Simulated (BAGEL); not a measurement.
# C2H6BN (B(NCMe)H3): B3LYP/6-31G(d) (density fitting with qzvpp-jkfit, spherical functions)

Aim: the energy change on altering one bond length of C2H6BN (B(NCMe)H3) at B3LYP/6-31G* (density fitting with qzvpp-jkfit, spherical functions), from 2 runs. 

The calculation is run with BAGEL 1.2.2.

2 further runs of the same task are left out: 2 set aside as unsound or not needed. Runs told in other sessions of the task aren't counted.

## (1) The system as given

C2H6BN has 10 atoms, charge 0, and is taken as a singlet. As SMILES, `[H]B([H])([H])<-N#CC`. The coordinates come from a GFN2-xTB relaxation.

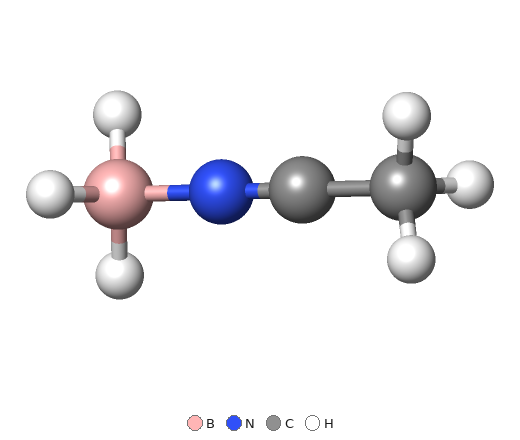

Viewed from a chosen angle; boron pink, nitrogen blue, carbon grey, hydrogen white.

## (2) A single-point energy at B3LYP/6-31G(d) (density fitting with qzvpp-jkfit, spherical functions)

calc.json reads:

```json
{ "bagel" : [

{
  "title" : "molecule",
  "basis" : "6-31gs.json",
  "df_basis" : "qzvpp-jkfit",
  "angstrom" : "true",
  "geometry" : [
    { "atom" : "B", "xyz" : [    0.000530,    0.005460,   -2.041160 ] },
    { "atom" : "N", "xyz" : [   -0.001640,    0.001890,   -0.576530 ] },
    { "atom" : "C", "xyz" : [   -0.000460,   -0.002010,    0.573550 ] },
    { "atom" : "C", "xyz" : [   -0.000390,   -0.005320,    2.006910 ] },
    { "atom" : "H", "xyz" : [   -1.025580,   -0.038640,    2.376640 ] },
    { "atom" : "H", "xyz" : [    0.484200,    0.897890,    2.378760 ] },
    { "atom" : "H", "xyz" : [    0.540280,   -0.877830,    2.374590 ] },
    { "atom" : "H", "xyz" : [    1.149340,    0.007890,   -2.362200 ] },
    { "atom" : "H", "xyz" : [   -0.574550,    0.999730,   -2.363090 ] },
    { "atom" : "H", "xyz" : [   -0.571740,   -0.989050,   -2.367470 ] }
  ]
},
{ "title" : "ks", "xc_func" : "b3lyp" },
{ "title" : "print", "file" : "orbitals.molden", "orbitals" : "true" }

]}
```

The basis set 6-31G* is read from a file made from the Basis Set Exchange's data (not shown).

The run is started by

```bash
$ BAGEL_NUM_THREADS=1 BAGEL calc.json > calc.out
```

The log of the run:

```text
* using 1 threads per process

  ===============================================================
  ===============================================================

  *** Geometry ***

  { "atom" : "B", "xyz" : [      0.001002,      0.010318,     -3.857233 ] },
  { "atom" : "N", "xyz" : [     -0.003099,      0.003572,     -1.089484 ] },
  { "atom" : "C", "xyz" : [     -0.000869,     -0.003798,      1.083852 ] },
  { "atom" : "C", "xyz" : [     -0.000737,     -0.010053,      3.792510 ] },
  { "atom" : "H", "xyz" : [     -1.938065,     -0.073019,      4.491199 ] },
  { "atom" : "H", "xyz" : [      0.915005,      1.696766,      4.495205 ] },
  { "atom" : "H", "xyz" : [      1.020981,     -1.658858,      4.487325 ] },
  { "atom" : "H", "xyz" : [      2.171938,      0.014910,     -4.463911 ] },
  { "atom" : "H", "xyz" : [     -1.085742,      1.889216,     -4.465593 ] },
  { "atom" : "H", "xyz" : [     -1.080432,     -1.869034,     -4.473870 ] },

  Number of auxiliary basis functions:      410

  Since a DF basis is specified, we compute 2- and 3-index integrals:
    o Being stored without compression. Storage requirement is 0.015 GB

  Number of basis functions:       68
  Number of electrons      :       30

    * METHOD: MOLECULE                             0.37

  *** Kohn-Sham DFT ***

    * Removing 17731 points whose weight is below 1.00e-10
    * Grid points: 131329

  === Nuclear Repulsion ===
   102.1505698297

       - DIIS with orbital gradients will be used.

  === KS iteration (b3lyp / 6-31gs.json) ===
      0       -123.93785306          0.16415465           1.28
      1       -107.47086498          0.15651929           0.78
      2        -99.79106330          0.19887747           0.75
      3       -147.45252788          0.10470999           0.78
      4       -154.87598186          0.10869209           0.71
      5       -159.25949483          0.02184975           0.72
      6       -159.21411845          0.02744508           0.69
      7       -159.39133421          0.00450312           0.70
      8       -159.39630049          0.00233289           0.71
      9       -159.39708221          0.00191272           0.67
     10       -159.39833906          0.00014092           0.68
     11       -159.39834616          0.00001250           0.69
     12       -159.39834622          0.00000520           0.68
     13       -159.39834623          0.00000238           0.69
     14       -159.39834623          0.00000023           0.70
     15       -159.39834623          0.00000013           0.69
     16       -159.39834623          0.00000011           0.68
     17       -159.39834623          0.00000001           0.70
    * SCF iteration converged.

    * Permanent dipole moment:
           (    0.000797,     0.007265,    -2.736276) a.u.

    * METHOD: KS                                  14.98

    * METHOD: PRINT                                0.03

  ===============================================================
```

Run time: 16 s. Hardware: 1 thread of AMD EPYC, shared host; peak memory 0.4 GiB.

## (3) The distorted shape at the same level

job.json reads:

```json
{ "bagel" : [

{
  "title" : "molecule",
  "basis" : "6-31gs.json",
  "df_basis" : "qzvpp-jkfit",
  "angstrom" : true,
  "geometry" : [
    { "atom" : "B", "xyz" : [    0.000446,    0.009432,   -3.761192 ] },
    { "atom" : "N", "xyz" : [   -0.001724,    0.005862,   -2.296562 ] },
    { "atom" : "C", "xyz" : [   -0.000544,    0.001962,   -1.146482 ] },
    { "atom" : "C", "xyz" : [   -0.000390,   -0.005320,    2.006910 ] },
    { "atom" : "H", "xyz" : [   -1.025580,   -0.038640,    2.376640 ] },
    { "atom" : "H", "xyz" : [    0.484200,    0.897890,    2.378760 ] },
    { "atom" : "H", "xyz" : [    0.540280,   -0.877830,    2.374590 ] },
    { "atom" : "H", "xyz" : [    1.149256,    0.011862,   -4.082232 ] },
    { "atom" : "H", "xyz" : [   -0.574634,    1.003702,   -4.083122 ] },
    { "atom" : "H", "xyz" : [   -0.571824,   -0.985078,   -4.087502 ] }
  ]
},
{
  "title" : "ks",
  "xc_func" : "b3lyp",
  "charge" : 0
},
{
  "title" : "print",
  "file" : "orbitals.molden",
  "orbitals" : true
}

]}
```

The basis set 6-31G* is read from a file made from the Basis Set Exchange's data (not shown).

The run is started by

```bash
$ BAGEL_NUM_THREADS=1 BAGEL job.json > job.out
```

The log of the run:

```text
* using 1 threads per process

  ===============================================================
  ===============================================================

  *** Geometry ***

  { "atom" : "B", "xyz" : [      0.000843,      0.017824,     -7.107623 ] },
  { "atom" : "N", "xyz" : [     -0.003258,      0.011078,     -4.339873 ] },
  { "atom" : "C", "xyz" : [     -0.001028,      0.003708,     -2.166537 ] },
  { "atom" : "C", "xyz" : [     -0.000737,     -0.010053,      3.792510 ] },
  { "atom" : "H", "xyz" : [     -1.938065,     -0.073019,      4.491199 ] },
  { "atom" : "H", "xyz" : [      0.915005,      1.696766,      4.495205 ] },
  { "atom" : "H", "xyz" : [      1.020981,     -1.658858,      4.487325 ] },
  { "atom" : "H", "xyz" : [      2.171779,      0.022416,     -7.714300 ] },
  { "atom" : "H", "xyz" : [     -1.085901,      1.896722,     -7.715982 ] },
  { "atom" : "H", "xyz" : [     -1.080591,     -1.861528,     -7.724259 ] },

  Number of auxiliary basis functions:      410

  Since a DF basis is specified, we compute 2- and 3-index integrals:
    o Being stored without compression. Storage requirement is 0.015 GB

  Number of basis functions:       68
  Number of electrons      :       30

    * METHOD: MOLECULE                             0.32

  *** Kohn-Sham DFT ***

    * Removing 15760 points whose weight is below 1.00e-10
    * Grid points: 133300

  === Nuclear Repulsion ===
    85.7802667463

       - DIIS with orbital gradients will be used.

  === KS iteration (b3lyp / 6-31gs.json) ===
      0       -107.14672175          0.21836755           1.26
      1        -69.46326311          0.11987066           0.79
      2        -76.24422351          0.19841524           0.89
      3       -133.31911342          0.12805041           0.71
      4       -137.90604714          0.10782890           0.69
      5       -139.95469611          0.08598672           0.70
      6       -143.46650460          0.08045937           0.72
      7       -153.51854816          0.08492292           0.72
      8       -158.03255802          0.03944415           0.80
      9       -157.68467996          0.05985873           0.85
     10       -157.97287220          0.04547822           0.85
     11       -158.78636155          0.02648967           0.85
     12       -159.07559822          0.01042857           0.73
     13       -158.37979941          0.02951951           0.73
     14       -158.91960141          0.02506664           0.78
     15       -159.17213601          0.00439712           0.74
     16       -158.38927815          0.03202801           0.78
     17       -159.17441384          0.00298335           0.75
     18       -159.16984227          0.00568073           0.73
     19       -158.44385995          0.03136133           0.73
     20       -158.55706537          0.03199932           0.77
     21       -158.53406895          0.03036683           0.73
     22       -159.10393552          0.01340257           0.75
     23       -159.15337214          0.00846363           0.74
     24       -159.11212161          0.01087739           0.73
     25       -158.89779782          0.02566078           0.74
     26       -158.64618290          0.03120117           0.84
     27       -159.18154835          0.00200894           0.80
     28       -159.14641123          0.00935762           0.73
     29       -159.18310420          0.00079112           0.74
     30       -159.17940536          0.00277149           0.76
     31       -159.18311813          0.00064994           0.80
     32       -159.18332188          0.00012968           0.72
     33       -159.18333129          0.00004123           0.72
     34       -159.18333221          0.00001878           0.72
     35       -159.18333258          0.00001985           0.72
     36       -159.18333291          0.00001000           0.73
     37       -159.18333294          0.00001157           0.72
     38       -159.18333312          0.00001126           0.73
     39       -159.18333281          0.00002732           0.76
     40       -159.18333318          0.00000408           0.72
     41       -159.18333319          0.00000271           0.76
     42       -159.18333319          0.00000288           0.72
     43       -159.18333320          0.00000168           0.76
     44       -159.18333320          0.00000034           0.76
     45       -159.18333320          0.00000008           0.80
     46       -159.18333320          0.00000003           0.81
     47       -159.18333320          0.00000002           0.79
     48       -159.18333320          0.00000001           0.72
     49       -159.18333320          0.00000000           0.72
    * SCF iteration converged.

    * Permanent dipole moment:
           (   -0.029818,    -0.049057,    -3.904667) a.u.

    * METHOD: KS                                  39.81

    * METHOD: PRINT                                0.03

  ===============================================================
```

Run time: 41 s. Hardware: 1 thread of AMD EPYC, shared host; peak memory 0.41 GiB.

## (4) Summary of results

At B3LYP/6-31G* (density fitting with qzvpp-jkfit, spherical functions):

```
                                                         quantity          value
                                        first shape: total energy  -159.39835 Eh
                                       first shape: dipole moment         6.95 D
                                         first shape: HOMO energy       -7.23 eV
                                         first shape: LUMO energy       -0.30 eV
                                       first shape: HOMO–LUMO gap        6.92 eV
                                    distorted shape: total energy  -159.18333 Eh
                                   distorted shape: dipole moment         9.93 D
                                     distorted shape: HOMO energy       -6.97 eV
                                     distorted shape: LUMO energy       -6.33 eV
                                   distorted shape: HOMO–LUMO gap        0.64 eV
energy change with the C3–C4 bond stretched from 1.433 to 3.153 Å       5.851 eV
```

With the C3–C4 bond stretched from 1.433 to 3.153 Å the energy rises by 5.85 eV (565 kJ/mol). The first shape isn't relaxed at this level, so the change isn't measured from a minimum. A restricted reference can't describe the breaking bond well at this length.
